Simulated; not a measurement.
## Run report: PbSe, molecular dynamics (part 1 of 2)

System: PbSe (4 atoms in the cell).
Method: DFT, r2SCAN, plane waves, PAW, no spin polarisation.

The structure was built on a prototype by a generator. The geometry comes from this level: r2SCAN. It belongs to a series of runs on one base structure; here: nve at 800 K.

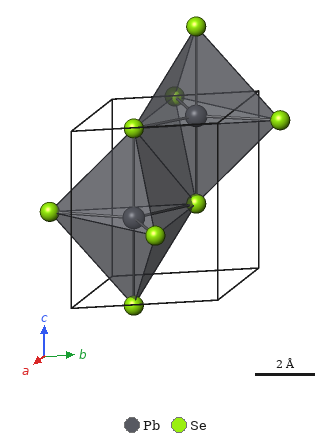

**Figure 1.** The starting structure (polyhedral view of the cell of the calculation, seen slightly off an axis; polyhedra are completed across the faces of the cell). An atom can appear more than once, as a periodic image.

The input:
```yaml
crystal:
  lattice:
    - [5.1741442664, 0.0, 0.0]
    - [-2.5870721332, 4.4809403775, 0.0]
    - [0.0, 0.0, 6.214775715]
  atoms:
    - { symbol: Pb, position: [0.3333333333, 0.6666666667, -0.0648971074] }
    - { symbol: Pb, position: [0.6666666667, 0.3333333333, 0.4351028926] }
    - { symbol: Se, position: [0.3333333333, 0.6666666667, 0.4398971074] }
    - { symbol: Se, position: [0.6666666667, 0.3333333333, 0.9398971074] }
kpoints:
  mp_grid: { grid: [6, 6, 2] }
hamiltonian:
  xc: r2scan
scf:
  occupations: { method: fermi_dirac, width: 0.069 }
md:
  ensemble: nve
  temperature: 800
  timestep: 2.0
  n_steps: 40
  initial_velocities: maxwell_boltzmann
  seed: 9622
```

Run as:
```bash
dft run input.yaml --threads 4 --pin off --max-ram 3686MiB --backend cpu --events-out ev --progress --plain --runs-dir out
```

Log:
```
Warning: md: disabling space-group detection — thermal motion breaks the input geometry's symmetry, so no spatial operation reduces the k-mesh or symmetrises the density; time reversal is kept, so that k and −k are solved as one point where they differ and the mesh holds both, and exact exchange and, on two spinor components, a DFT+U term hold to it where the run has them: on two components no moment then forms, and a state that bears one, which a typed moment (crystal.atoms[].spin; refused beside efield: under a hybrid functional) reaches, can lie lower, under hf by electronvolts; crystal.symmetry.detect: false (a key that needs symmetry detection or time reversal refuses this as the deck is read) with time_reversal: false beside it drops time reversal too
Engine: dft, aarch64-unknown-linux-gnu
Pseudopotentials: kind: paw
Pseudopotential: Pb, paw, valence charge 14, recommended cutoff 500 eV (meta_gga), Pb.paw
Pseudopotential: Se, paw, valence charge 16, recommended cutoff 500 eV (meta_gga), Se.paw
Functional definition: r2SCAN
  parameter k0 = 0.174
  parameter k1 = 0.065
  parameter a1 = 4.9479
  exchange = r2scan_x(k0 = k0, k1 = k1, a1 = a1)
  correlation = r2scan_c
Crystal: 4 atoms, lattice volume = 144.090 Å³
Basis set: ecut = 500 eV, 3659 PW (Γ), exchange–correlation on 160×160×192 points (64 copies of the dense FFT grid, shifted against one another)
Bands: 36, of which v1, the nominal top of the filled ones, is band 30 counted from 1 (29 counted from 0)
Symmetry: 1 space group operations
k-points: 40 of 72 (time reversal used)
Non-local potential: Pb, projectors of the file, l = 0: 2, l = 1: 2, l = 2: 2, l = 3: 2
Non-local potential: Se, projectors of the file, l = 0: 2, l = 1: 2, l = 2: 3, l = 3: 1
PAW form: soft (Blöchl's): semilocal exchange-correlation on the pseudo side does not see the compensation charge
PAW frozen core: Pb, regenerated for the run's functional (the file was generated under x = pbe(κ = 0.804, μ = 0.2195149727645171), c = pbe(β = 0.06672455060314922))
PAW frozen core: Se, regenerated for the run's functional (the file was generated under x = pbe(κ = 0.804, μ = 0.2195149727645171), c = pbe(β = 0.06672455060314922))
PAW one-centre angular grid: Pb, 590 points (default); XC on 160 Gauss nodes
PAW one-centre angular grid: Se, 590 points (default); XC on 160 Gauss nodes
Initial density: superposition of atomic densities (neutral atoms: chi_scale 0, normalization atom), corrected by the library's trained network
Initial wavefunctions: pseudopotential atomic-orbital guess
Functional: x = r2scan, c = r2scan; τ floored in thin density (d = 2e-4 eV/Å³)
SCF iter   1: F=—  HF=-34799.849344 eV  |F-HF|=—  |Δ(HF+E_count)|=         —  Δρ=6.91e-3  dr2=1.03e-1  dr2_τ=1.02e-2  ethr=1.77e-3  ⟨swp⟩=7.9  Hψ=6356  notcnv=0
preconditioner: auto → Resta (q_TF=auto, 2.358 Å⁻¹)  ε∞=2.7  [insulator: Δε(μ)=1.524 eV  Ē_g=14.887 eV  σ=0.069 eV  W_gap=1.00  n_scr=22 (ndim 8)  ℏωp=19.6 eV  f_vac=0.178  D(μ)=0.00/eV (n_scr^D=0)  ε∞_Penn≈2.7]
SCF iter   2: F=—  HF=-34799.839914 eV  |F-HF|=—  |Δ(HF+E_count)|=   9.43e-3  Δρ=2.88e-3  dr2=1.42e-2  dr2_τ=7.76e-4  ethr=1.71e-4  ⟨swp⟩=2.8  Hψ=3020  notcnv=0  defer=20
SCF iter   3: F=—  HF=-34799.840828 eV  |F-HF|=—  |Δ(HF+E_count)|=   9.15e-4  Δρ=1.03e-3  dr2=1.70e-3  dr2_τ=4.62e-5  ethr=2.36e-5  ⟨swp⟩=3.0  Hψ=2626  notcnv=0  defer=20
SCF iter   4: F=—  HF=-34799.841511 eV  |F-HF|=—  |Δ(HF+E_count)|=   6.82e-4  Δρ=3.76e-4  dr2=1.53e-4  dr2_τ=5.26e-6  ethr=2.84e-6  ⟨swp⟩=2.0  Hψ=1816  notcnv=0  defer=20
SCF iter   5: F=—  HF=-34799.841631 eV  |F-HF|=—  |Δ(HF+E_count)|=   1.21e-4  Δρ=5.60e-5  dr2=3.91e-6  dr2_τ=2.31e-7  ethr=2.54e-7  ⟨swp⟩=2.0  Hψ=2220  notcnv=0  defer=20
SCF iter   6: F=—  HF=-34799.841692 eV  |F-HF|=—  |Δ(HF+E_count)|=   6.10e-5  Δρ=1.38e-5  dr2=2.71e-7  dr2_τ=1.31e-8  ethr=6.52e-9  ⟨swp⟩=2.0  Hψ=2220  notcnv=0  defer=20
SCF iter   7: F=—  HF=-34799.841693 eV  |F-HF|=—  |Δ(HF+E_count)|=   5.18e-7  Δρ=3.38e-6  dr2=1.58e-8  dr2_τ=4.21e-10  ethr=4.51e-10  ⟨swp⟩=2.4  Hψ=2882  notcnv=0  defer=20
SCF iter   8: F=-34799.841693 eV  HF=-34799.841693 eV  |F-HF|=3.64e-11  |Δ(HF+E_count)|=   1.91e-8  Δρ=4.94e-7  dr2=4.28e-10  dr2_τ=2.95e-11  ethr=6.67e-12  ⟨swp⟩=5.0  Hψ=4957  notcnv=0
SCF 1 converged in 8 iterations: F = -34799.841693 eV  dr2 = 4.28e-10
  greatest PAW one-centre occupation: 1.000 electrons in one spin orbital (limit 2), on the Se atom at site 3 (counted from 0), in its partial waves of l = 2
md step     0: t =     0.00 fs  T =   800.0 K  F+E_penalty+E_count = -34799.84169262 eV  E_kin = 0.310224 eV  conserved = -34799.53146863 eV  (8 SCF iters)
Initial density: handed on by an earlier stage of this run
Initial wavefunctions: those handed on with the density
iter 1 solved again at ethr=2.74e-7 eV; its pass at ethr=3.10e-3 eV (dr2=1.64e-4 eV) is discarded
SCF iter   1: F=—  HF=-34799.839039 eV  |F-HF|=—  |Δ(HF+E_count)|=         —  Δρ=3.53e-4  dr2=1.84e-4  dr2_τ=1.99e-3  ethr=2.74e-7  ⟨swp⟩=3.0  Hψ=7749  notcnv=0
preconditioner: auto → Resta (q_TF=auto, 2.358 Å⁻¹)  ε∞=2.7  [insulator: Δε(μ)=1.472 eV  Ē_g=14.848 eV  σ=0.069 eV  W_gap=1.00  n_scr=22 (ndim 8)  ℏωp=19.6 eV  f_vac=0.185  D(μ)=0.00/eV (n_scr^D=0)  ε∞_Penn≈2.7]
SCF iter   2: F=—  HF=-34799.841152 eV  |F-HF|=—  |Δ(HF+E_count)|=   2.11e-3  Δρ=2.00e-4  dr2=9.26e-5  dr2_τ=8.92e-7  ethr=2.74e-7  ⟨swp⟩=2.7  Hψ=2281  notcnv=0
SCF iter   3: F=—  HF=-34799.841143 eV  |F-HF|=—  |Δ(HF+E_count)|=   8.95e-6  Δρ=1.02e-4  dr2=1.90e-5  dr2_τ=5.67e-7  ethr=1.54e-7  ⟨swp⟩=2.7  Hψ=2278  notcnv=0
SCF iter   4: F=—  HF=-34799.841147 eV  |F-HF|=—  |Δ(HF+E_count)|=   3.87e-6  Δρ=2.60e-5  dr2=1.24e-6  dr2_τ=2.24e-8  ethr=3.17e-8  ⟨swp⟩=2.0  Hψ=2240  notcnv=0
SCF iter   5: F=—  HF=-34799.841201 eV  |F-HF|=—  |Δ(HF+E_count)|=   5.33e-5  Δρ=1.01e-5  dr2=2.21e-7  dr2_τ=2.69e-9  ethr=2.06e-9  ⟨swp⟩=2.0  Hψ=2237  notcnv=0
SCF iter   6: F=—  HF=-34799.841201 eV  |F-HF|=—  |Δ(HF+E_count)|=   4.83e-8  Δρ=4.69e-6  dr2=4.84e-8  dr2_τ=5.74e-10  ethr=3.69e-10  ⟨swp⟩=2.5  Hψ=2378  notcnv=0
SCF iter   7: F=—  HF=-34799.841201 eV  |F-HF|=—  |Δ(HF+E_count)|=   5.11e-9  Δρ=1.95e-6  dr2=9.06e-9  dr2_τ=8.54e-11  ethr=8.07e-11  ⟨swp⟩=2.1  Hψ=2520  notcnv=0
SCF iter   8: F=-34799.841201 eV  HF=-34799.841201 eV  |F-HF|=5.97e-10  |Δ(HF+E_count)|=  7.13e-10  Δρ=8.84e-7  dr2=1.99e-9  dr2_τ=1.58e-11  ethr=6.67e-12  ⟨swp⟩=4.2  Hψ=4810  notcnv=0
SCF 2 converged in 8 iterations: F = -34799.841201 eV  dr2 = 1.99e-9
md step     1: t =     2.00 fs  T =   798.7 K  F+E_penalty+E_count = -34799.84120068 eV  E_kin = 0.309732 eV  conserved = -34799.53146886 eV  (8 SCF iters)
[... from here on the SCF iterations and repeated set-up lines of each step are left out, up to the last step ...]
SCF 3 converged in 8 iterations: F = -34799.840137 eV  dr2 = 1.90e-9
md step     2: t =     4.00 fs  T =   796.0 K  F+E_penalty+E_count = -34799.84013707 eV  E_kin = 0.308668 eV  conserved = -34799.53146910 eV  (8 SCF iters)
SCF 4 converged in 8 iterations: F = -34799.838506 eV  dr2 = 1.88e-9
md step     3: t =     6.00 fs  T =   791.8 K  F+E_penalty+E_count = -34799.83850552 eV  E_kin = 0.307036 eV  conserved = -34799.53146910 eV  (8 SCF iters)
SCF 5 converged in 8 iterations: F = -34799.836313 eV  dr2 = 1.48e-9
md step     4: t =     8.00 fs  T =   786.1 K  F+E_penalty+E_count = -34799.83631323 eV  E_kin = 0.304844 eV  conserved = -34799.53146886 eV  (8 SCF iters)
SCF 6 converged in 3 iterations: F = -34799.833571 eV  dr2 = 7.45e-10
md step     5: t =    10.00 fs  T =   779.1 K  F+E_penalty+E_count = -34799.83357092 eV  E_kin = 0.302103 eV  conserved = -34799.53146814 eV  (3 SCF iters)
SCF 7 converged in 3 iterations: F = -34799.830293 eV  dr2 = 1.80e-10
md step     6: t =    12.00 fs  T =   770.6 K  F+E_penalty+E_count = -34799.83029274 eV  E_kin = 0.298826 eV  conserved = -34799.53146703 eV  (3 SCF iters)
SCF 8 converged in 2 iterations: F = -34799.826496 eV  dr2 = 2.88e-10
md step     7: t =    14.00 fs  T =   760.8 K  F+E_penalty+E_count = -34799.82649623 eV  E_kin = 0.295030 eV  conserved = -34799.53146576 eV  (2 SCF iters)
SCF 9 converged in 2 iterations: F = -34799.822202 eV  dr2 = 3.17e-10
md step     8: t =    16.00 fs  T =   749.7 K  F+E_penalty+E_count = -34799.82220224 eV  E_kin = 0.290738 eV  conserved = -34799.53146429 eV  (2 SCF iters)
SCF 10 converged in 2 iterations: F = -34799.817435 eV  dr2 = 3.00e-10
md step     9: t =    18.00 fs  T =   737.5 K  F+E_penalty+E_count = -34799.81743493 eV  E_kin = 0.285972 eV  conserved = -34799.53146263 eV  (2 SCF iters)
SCF 11 converged in 8 iterations: F = -34799.812222 eV  dr2 = 1.29e-9
md step    10: t =    20.00 fs  T =   724.0 K  F+E_penalty+E_count = -34799.81222156 eV  E_kin = 0.280761 eV  conserved = -34799.53146093 eV  (8 SCF iters)
SCF 12 converged in 2 iterations: F = -34799.806592 eV  dr2 = 1.35e-9
md step    11: t =    22.00 fs  T =   709.5 K  F+E_penalty+E_count = -34799.80659249 eV  E_kin = 0.275134 eV  conserved = -34799.53145898 eV  (2 SCF iters)
SCF 13 converged in 3 iterations: F = -34799.800581 eV  dr2 = 4.08e-10
md step    12: t =    24.00 fs  T =   694.0 K  F+E_penalty+E_count = -34799.80058093 eV  E_kin = 0.269124 eV  conserved = -34799.53145668 eV  (3 SCF iters)
SCF 14 converged in 2 iterations: F = -34799.794223 eV  dr2 = 1.33e-9
md step    13: t =    26.00 fs  T =   677.6 K  F+E_penalty+E_count = -34799.79422293 eV  E_kin = 0.262769 eV  conserved = -34799.53145442 eV  (2 SCF iters)
SCF 15 converged in 2 iterations: F = -34799.787557 eV  dr2 = 3.01e-9
md step    14: t =    28.00 fs  T =   660.4 K  F+E_penalty+E_count = -34799.78755710 eV  E_kin = 0.256105 eV  conserved = -34799.53145195 eV  (2 SCF iters)
SCF 16 converged in 2 iterations: F = -34799.780624 eV  dr2 = 3.56e-9
md step    15: t =    30.00 fs  T =   642.6 K  F+E_penalty+E_count = -34799.78062450 eV  E_kin = 0.249175 eV  conserved = -34799.53144918 eV  (2 SCF iters)
SCF 17 converged in 2 iterations: F = -34799.773468 eV  dr2 = 2.13e-9
md step    16: t =    32.00 fs  T =   624.1 K  F+E_penalty+E_count = -34799.77346837 eV  E_kin = 0.242022 eV  conserved = -34799.53144640 eV  (2 SCF iters)
SCF 18 converged in 2 iterations: F = -34799.766134 eV  dr2 = 1.78e-9
md step    17: t =    34.00 fs  T =   605.2 K  F+E_penalty+E_count = -34799.76613394 eV  E_kin = 0.234690 eV  conserved = -34799.53144368 eV  (2 SCF iters)
SCF 19 converged in 2 iterations: F = -34799.758668 eV  dr2 = 1.44e-9
md step    18: t =    36.00 fs  T =   586.0 K  F+E_penalty+E_count = -34799.75866811 eV  E_kin = 0.227227 eV  conserved = -34799.53144088 eV  (2 SCF iters)
SCF 20 converged in 2 iterations: F = -34799.751119 eV  dr2 = 1.30e-9
md step    19: t =    38.00 fs  T =   566.5 K  F+E_penalty+E_count = -34799.75111922 eV  E_kin = 0.219681 eV  conserved = -34799.53143790 eV  (2 SCF iters)
SCF 21 converged in 8 iterations: F = -34799.743537 eV  dr2 = 1.56e-9
md step    20: t =    40.00 fs  T =   547.0 K  F+E_penalty+E_count = -34799.74353663 eV  E_kin = 0.212102 eV  conserved = -34799.53143498 eV  (8 SCF iters)
SCF 22 converged in 3 iterations: F = -34799.735970 eV  dr2 = 5.11e-10
md step    21: t =    42.00 fs  T =   527.5 K  F+E_penalty+E_count = -34799.73597048 eV  E_kin = 0.204538 eV  conserved = -34799.53143199 eV  (3 SCF iters)
SCF 23 converged in 3 iterations: F = -34799.728471 eV  dr2 = 1.94e-10
md step    22: t =    44.00 fs  T =   508.1 K  F+E_penalty+E_count = -34799.72847119 eV  E_kin = 0.197042 eV  conserved = -34799.53142879 eV  (3 SCF iters)
SCF 24 converged in 2 iterations: F = -34799.721089 eV  dr2 = 8.85e-10
md step    23: t =    46.00 fs  T =   489.1 K  F+E_penalty+E_count = -34799.72108910 eV  E_kin = 0.189663 eV  conserved = -34799.53142567 eV  (2 SCF iters)
SCF 25 converged in 2 iterations: F = -34799.713874 eV  dr2 = 2.26e-9
md step    24: t =    48.00 fs  T =   470.5 K  F+E_penalty+E_count = -34799.71387406 eV  E_kin = 0.182451 eV  conserved = -34799.53142264 eV  (2 SCF iters)
SCF 26 converged in 2 iterations: F = -34799.706875 eV  dr2 = 2.72e-9
md step    25: t =    50.00 fs  T =   452.5 K  F+E_penalty+E_count = -34799.70687492 eV  E_kin = 0.175455 eV  conserved = -34799.53141976 eV  (2 SCF iters)
SCF 27 converged in 2 iterations: F = -34799.700139 eV  dr2 = 1.47e-9
md step    26: t =    52.00 fs  T =   435.1 K  F+E_penalty+E_count = -34799.70013908 eV  E_kin = 0.168722 eV  conserved = -34799.53141703 eV  (2 SCF iters)
SCF 28 converged in 2 iterations: F = -34799.693712 eV  dr2 = 4.15e-10
md step    27: t =    54.00 fs  T =   418.5 K  F+E_penalty+E_count = -34799.69371198 eV  E_kin = 0.162298 eV  conserved = -34799.53141441 eV  (2 SCF iters)
SCF 29 converged in 2 iterations: F = -34799.687637 eV  dr2 = 7.02e-10
md step    28: t =    56.00 fs  T =   402.9 K  F+E_penalty+E_count = -34799.68763665 eV  E_kin = 0.156225 eV  conserved = -34799.53141190 eV  (2 SCF iters)
SCF 30 converged in 2 iterations: F = -34799.681953 eV  dr2 = 1.10e-9
md step    29: t =    58.00 fs  T =   388.2 K  F+E_penalty+E_count = -34799.68195323 eV  E_kin = 0.150544 eV  conserved = -34799.53140958 eV  (2 SCF iters)
SCF 31 converged in 8 iterations: F = -34799.676698 eV  dr2 = 8.86e-10
md step    30: t =    60.00 fs  T =   374.7 K  F+E_penalty+E_count = -34799.67669846 eV  E_kin = 0.145291 eV  conserved = -34799.53140767 eV  (8 SCF iters)
SCF 32 converged in 3 iterations: F = -34799.671905 eV  dr2 = 5.33e-10
md step    31: t =    62.00 fs  T =   362.3 K  F+E_penalty+E_count = -34799.67190530 eV  E_kin = 0.140499 eV  conserved = -34799.53140599 eV  (3 SCF iters)
SCF 33 converged in 2 iterations: F = -34799.667602 eV  dr2 = 2.29e-9
md step    32: t =    64.00 fs  T =   351.2 K  F+E_penalty+E_count = -34799.66760246 eV  E_kin = 0.136198 eV  conserved = -34799.53140432 eV  (2 SCF iters)
SCF 34 converged in 2 iterations: F = -34799.663814 eV  dr2 = 9.28e-10
md step    33: t =    66.00 fs  T =   341.5 K  F+E_penalty+E_count = -34799.66381405 eV  E_kin = 0.132411 eV  conserved = -34799.53140296 eV  (2 SCF iters)
SCF 35 converged in 2 iterations: F = -34799.660559 eV  dr2 = 1.71e-9
md step    34: t =    68.00 fs  T =   333.1 K  F+E_penalty+E_count = -34799.66055929 eV  E_kin = 0.129157 eV  conserved = -34799.53140219 eV  (2 SCF iters)
SCF 36 converged in 2 iterations: F = -34799.657852 eV  dr2 = 1.98e-9
md step    35: t =    70.00 fs  T =   326.1 K  F+E_penalty+E_count = -34799.65785221 eV  E_kin = 0.126450 eV  conserved = -34799.53140190 eV  (2 SCF iters)
SCF 37 converged in 2 iterations: F = -34799.655701 eV  dr2 = 1.16e-9
md step    36: t =    72.00 fs  T =   320.5 K  F+E_penalty+E_count = -34799.65570145 eV  E_kin = 0.124300 eV  conserved = -34799.53140192 eV  (2 SCF iters)
SCF 38 converged in 2 iterations: F = -34799.654110 eV  dr2 = 5.10e-10
md step    37: t =    74.00 fs  T =   316.4 K  F+E_penalty+E_count = -34799.65411014 eV  E_kin = 0.122708 eV  conserved = -34799.53140218 eV  (2 SCF iters)
SCF 39 converged in 2 iterations: F = -34799.653076 eV  dr2 = 5.97e-10
md step    38: t =    76.00 fs  T =   313.8 K  F+E_penalty+E_count = -34799.65307585 eV  E_kin = 0.121673 eV  conserved = -34799.53140270 eV  (2 SCF iters)
SCF 40 converged in 2 iterations: F = -34799.652591 eV  dr2 = 1.06e-9
md step    39: t =    78.00 fs  T =   312.5 K  F+E_penalty+E_count = -34799.65259057 eV  E_kin = 0.121187 eV  conserved = -34799.53140357 eV  (2 SCF iters)
iter 1 solved again at ethr=2.00e-7 eV; its pass at ethr=3.10e-3 eV (dr2=1.20e-4 eV) is discarded
SCF iter   1: F=—  HF=-34799.651831 eV  |F-HF|=—  |Δ(HF+E_count)|=         —  Δρ=2.37e-4  dr2=8.77e-5  dr2_τ=7.63e-4  ethr=2.00e-7  ⟨swp⟩=3.0  Hψ=8021  notcnv=0
preconditioner: auto → Resta (q_TF=auto, 2.358 Å⁻¹)  ε∞=2.7  [insulator: Δε(μ)=1.388 eV  Ē_g=14.874 eV  σ=0.069 eV  W_gap=1.00  n_scr=22 (ndim 8)  ℏωp=19.6 eV  f_vac=0.185  D(μ)=0.00/eV (n_scr^D=0)  ε∞_Penn≈2.7]
SCF iter   2: F=—  HF=-34799.652587 eV  |F-HF|=—  |Δ(HF+E_count)|=   7.56e-4  Δρ=1.32e-4  dr2=3.57e-5  dr2_τ=4.57e-7  ethr=1.46e-7  ⟨swp⟩=2.4  Hψ=2261  notcnv=0
SCF iter   3: F=—  HF=-34799.652586 eV  |F-HF|=—  |Δ(HF+E_count)|=   1.25e-6  Δρ=7.26e-5  dr2=8.82e-6  dr2_τ=2.09e-7  ethr=5.96e-8  ⟨swp⟩=2.6  Hψ=2084  notcnv=0
SCF iter   4: F=—  HF=-34799.652589 eV  |F-HF|=—  |Δ(HF+E_count)|=   2.56e-6  Δρ=1.54e-5  dr2=4.14e-7  dr2_τ=1.46e-8  ethr=1.47e-8  ⟨swp⟩=2.0  Hψ=2174  notcnv=0
SCF iter   5: F=—  HF=-34799.652641 eV  |F-HF|=—  |Δ(HF+E_count)|=   5.23e-5  Δρ=7.04e-6  dr2=1.13e-7  dr2_τ=1.78e-9  ethr=6.90e-10  ⟨swp⟩=2.3  Hψ=2325  notcnv=0
SCF iter   6: F=—  HF=-34799.652641 eV  |F-HF|=—  |Δ(HF+E_count)|=   1.43e-8  Δρ=3.25e-6  dr2=2.18e-8  dr2_τ=3.57e-10  ethr=1.89e-10  ⟨swp⟩=2.0  Hψ=2440  notcnv=0
SCF iter   7: F=-34799.652641 eV  HF=-34799.652641 eV  |F-HF|=6.84e-10  |Δ(HF+E_count)|=   4.66e-9  Δρ=1.26e-6  dr2=3.64e-9  dr2_τ=5.50e-11  ethr=6.67e-12  ⟨swp⟩=3.0  Hψ=5506  notcnv=0
SCF 41 converged in 7 iterations: F = -34799.652641 eV  dr2 = 3.64e-9
md step    40: t =    80.00 fs  T =   312.6 K  F+E_penalty+E_count = -34799.65264085 eV  E_kin = 0.121236 eV  conserved = -34799.53140508 eV  (7 SCF iters)
iter 1 solved again at ethr=6.05e-12 eV; its pass at ethr=3.10e-3 eV (dr2=3.63e-9 eV) is discarded
SCF iter   1: F=—  HF=-34799.652641 eV  |F-HF|=—  |Δ(HF+E_count)|=         —  Δρ=1.26e-6  dr2=3.63e-9  dr2_τ=5.50e-11  ethr=6.05e-12  ⟨swp⟩=1.0  Hψ=5591  notcnv=0
preconditioner: auto → Resta (q_TF=auto, 2.358 Å⁻¹)  ε∞=2.7  [insulator: Δε(μ)=1.389 eV  Ē_g=14.873 eV  σ=0.069 eV  W_gap=1.00  n_scr=22 (ndim 8)  ℏωp=19.6 eV  f_vac=0.185  D(μ)=0.00/eV (n_scr^D=0)  ε∞_Penn≈2.7]
SCF iter   2: F=-34799.652641 eV  HF=-34799.652641 eV  |F-HF|=4.07e-10  |Δ(HF+E_count)|=  2.04e-10  Δρ=6.92e-7  dr2=7.56e-10  dr2_τ=3.40e-11  ethr=6.05e-12  ⟨swp⟩=4.0  Hψ=4694  notcnv=0
SCF 42 converged in 2 iterations: F = -34799.652641 eV  dr2 = 7.56e-10
```

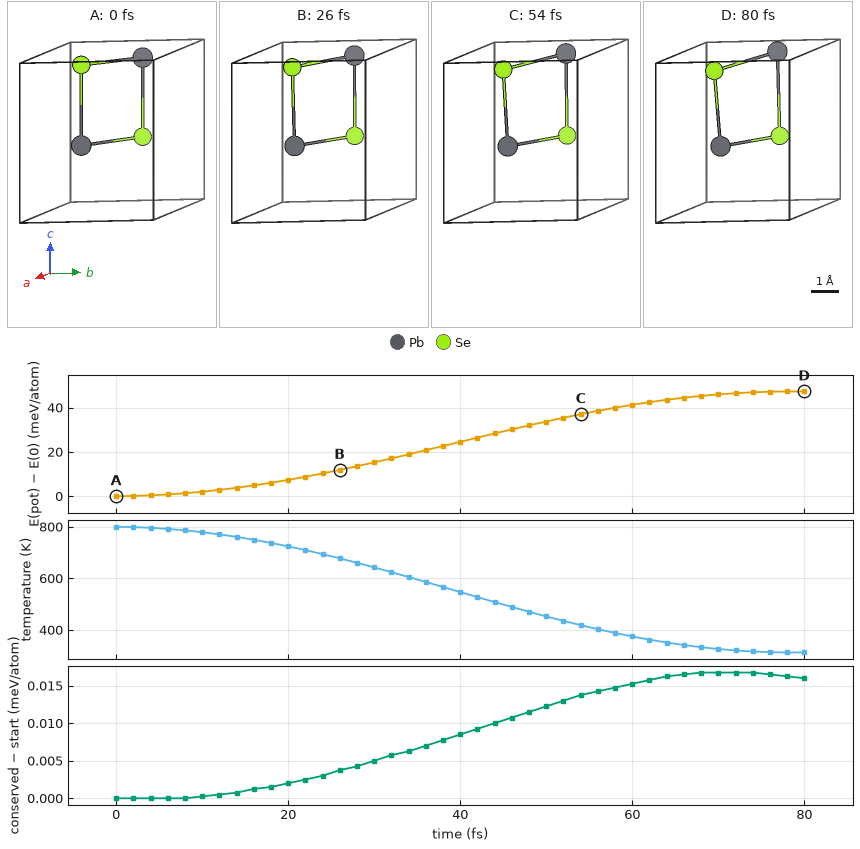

**Figure 2.** Frames of the molecular dynamics (ball-and-stick, simulation cell, seen slightly off an axis) above the curves, on which the letters mark them. The trajectory kept here has 41 frames over 80 fs. The temperature starts at 800 K, ranges from 313 to 800 K and averages 395 K over the second half. The potential energy ends 47.3 meV/atom above its first value. The conserved quantity stays within 0.017 meV/atom. With the common drift removed, the root-mean-square displacement is 0.21 Å.

```
SCF converged after 2 iterations
Free energy (F): -34799.652641 eV
Harris-Foulkes:  -34799.652641 eV  (|F-HF|=4.07e-10)
Internal energy: -34799.652633 eV  (E = F + TS)
E sigma→0 (E₀):  -34799.652637 eV
Entropy (-TS):   -0.000008 eV (-0.002 meV/atom)
Fermi energy:    6.670971 eV
--- Per-component energies (eV) ---
  E_band       = -1050.169731
  E_kinetic    = 811.727458
  E_local      = -8395.645193  (includes V_loc(G=0)·N_el)
  E_nonlocal   = -489.857571
  E_hartree    = 3879.222202
  E_xc         = -614.302005
  E_vxc        = -503.057301  (∫ρ·V_xc dr)
  E_paw        = -24711.953365  (= ΣΔE_a)
  E_vpaw       = -263.593000  (= ΣTr[D̂ρ^β])
  E_aug_tail   = -0.000375  (compensation charges beyond the density's cutoff)
  E_vtau       = 31.811923  (kinetic-family band-sum trace: ∫τ·v_τ [+ j·A + Jᵃ·Aᵃ] dr)
  E_ewald      = -5277.245248
  E_core_change = -1.598536  (= ΣΔE_core)
  E_smearing   = -0.000008  (= −TS)
  E_closure    = -0.000000  (closes the sum)
  Σ components = -34799.652641   (vs F -34799.652641, Δ=0.00e0)
--- Forces (eV/Å), atoms counted from 1 ---
  atom   1  Pb     0.72457149     0.22515142    -0.12159982
  atom   2  Pb    -0.54405351    -0.46601336     0.22855172
  atom   3  Se     0.35387041     0.43758943    -0.33291848
  atom   4  Se    -0.53438628    -0.19672793     0.22594452
  max |Σ_I F_I| component: 2.21e-5 eV/Å
--- MD trajectory: 40 steps, t = 0.0 → 80.0 fs ---
  final state: T = 312.6 K   F+E_penalty+E_count = -34799.65264085 eV   E_kin = 0.121236 eV
  conserved energy: peak-to-peak 6.720e-5 eV (1.680e-5 eV/atom) over 80.0 fs
```

Cost: the r2SCAN dynamics run behind this (4 atoms in its input) took 4.5 min of wall time on 4 threads of Arm Neoverse V1, with a peak memory of 0.91 GiB. The host was shared, and the program was a development build.
